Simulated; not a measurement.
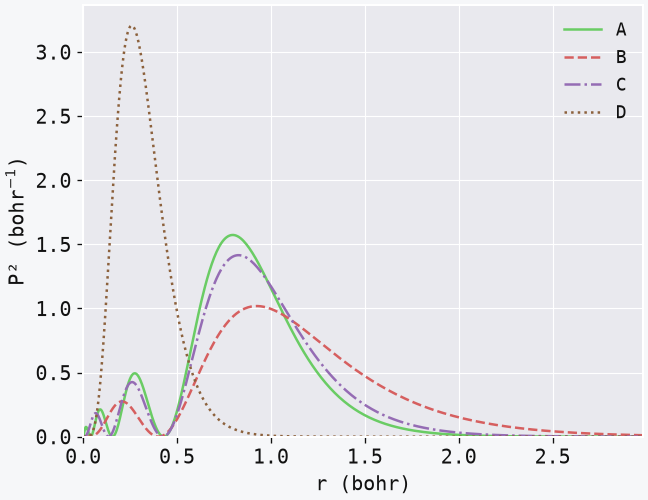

In³⁺ (Z = 49, 46 electrons) in the configuration [Kr] 4d10. Method: non-relativistic Kohn-Sham, exchange-only PBE, spin-polarised, spherical densities, point nucleus; computed with the in-house radial solver.

```
Z 49
configuration [Kr] 4d10
relativity non-relativistic
functional pbe,
spin polarised
nucleus point
```

The plot shows the radial probability densities P² of 4s, 4p, 4d and 3d.

Q: Which curve belongs to which orbital?

Answer: A is 4s; B is 4d; C is 4p; D is 3d. 3d: outer maximum at 0.259 bohr, ⟨r⟩ = 0.324 bohr, 0 nodes, eigenvalue −466.6 eV; 4s: outer maximum at 0.796 bohr, ⟨r⟩ = 0.878 bohr, 3 nodes, eigenvalue −138.4 eV; 4p: outer maximum at 0.827 bohr, ⟨r⟩ = 0.934 bohr, 2 nodes, eigenvalue −103.8 eV; 4d: outer maximum at 0.924 bohr, ⟨r⟩ = 1.15 bohr, 1 node, eigenvalue −47.2 eV.

The run behind this took 0.28 s of wall time on one thread (processor not recorded).
